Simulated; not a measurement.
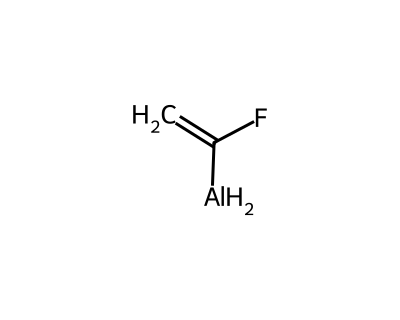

Structural formula above. The geometry was computed by an optimisation with PBE0-D4/def2-TZVP. No frequency run is at hand to confirm it as a minimum.

Describe the 3D structure.

It has 8 atoms: 2 carbon, 4 hydrogen, 1 aluminium and 1 fluorine (C₂H₄AlF). As SMILES it reads `C=[C](F)[AlH2]`. Among its groups: alkene, C–F bond. This geometry has Cs symmetry. All atoms lie on one plane. Coordination: 2 C trigonal planar; 1 Al trigonal planar.

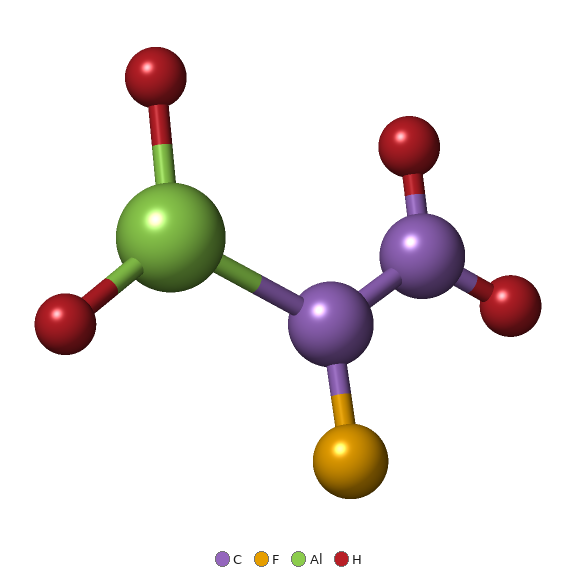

Cost: the PBE0-D4/def2-TZVP relaxation behind this (8 atoms in its input) took 26 s of wall time on 2 threads of Arm Neoverse V1. The host was shared with other jobs. The program was a development build.
